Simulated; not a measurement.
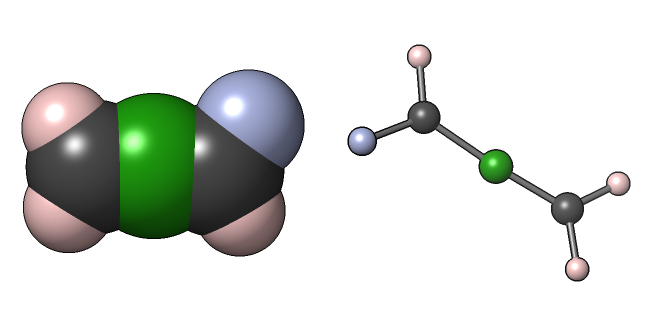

Two views of one molecule. Colours: carbon dark grey, boron green, fluorine light blue, hydrogen pink.

Charge +1, singlet. Computed geometry: PBE-D4/def2-SVP optimisation. No frequency run is at hand to confirm it as a minimum.

**What is the molecular formula?**

C₂H₃BF⁺, 7 atoms: 2 carbon, 3 hydrogen, 1 boron and 1 fluorine.

**How many bonds of each kind are drawn?**

3 C–H, 2 C–B, 1 C–F. Sticks follow a distance rule.

**Which point group does it belong to?**

Cs.

**How many sets of symmetry-equivalent atoms are there?**

7: 1 C, 1 B, 1 C, 1 F, 1 H, 1 H, 1 H.

The calculation behind this (7 atoms in its input) took 11 s on 2 threads of Arm Neoverse V2. The host was shared, and the program was a development build.
